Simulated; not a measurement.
# Ge(111) ending in NH₂, face by face

A Ge(111) slab of 6 atomic planes whose upper face ends in NH₂ on 50 % of the surface atoms and hydrogen on the rest, and whose lower face ends in hydrogen (a = 4.002 Å in the plane for the 1 × 1 cell; the run's own cell, to which the k-points belong, is 2 × 2). Each panel weighs the states by their share in the outer region on that side and the vacuum beyond, unfolded onto the zone of the 1 × 1 surface cell. Calculated with the PBE functional (a plane-wave cutoff of 420 eV and 3 × 3 × 1 k-points). Zero is the highest filled state on the path.

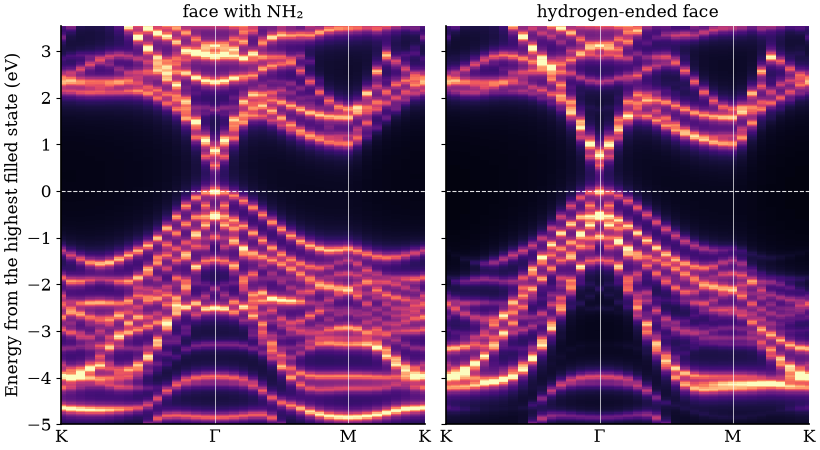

Some levels keep to one side. These, for example, have over 60 % of the weight in the outer layers of one face and under 10 % in those of the other:

| held by | point | energy (eV) | share there (%) | share at the other face (%) |
| --- | --- | --- | --- | --- |
| face with NH₂ | Γ | −2.51 | 89 | 3 |
| face with NH₂ | M | −4.85 | 64 | 1 |
| hydrogen-ended face | M | −4.14 | 78 | 3 |
| hydrogen-ended face | K | −3.99 | 74 | 5 |

The region with NH₂ holds one atomic plane of Ge and that of the other face two, so Ge's own bands carry less weight in the former. For comparison, half of the levels shown have more than 22 % of their weight in the outer layers with NH₂ and more than 23 % in those of the other face. In so thin a slab bulk bands appear as separate lines too, which reach both faces. For this picture levels are drawn 120 meV wide (full width at half height); bright means much weight. Each panel has its own colour scale. Spin–orbit coupling is left out.

Run time: 8 min on 8 threads of Arm Neoverse V1, shared host (SCF, states at listed k-points and DOS, PBE, Ge12H5N, 36 atoms, k-mesh 3×3×1, cutoff 420 eV).
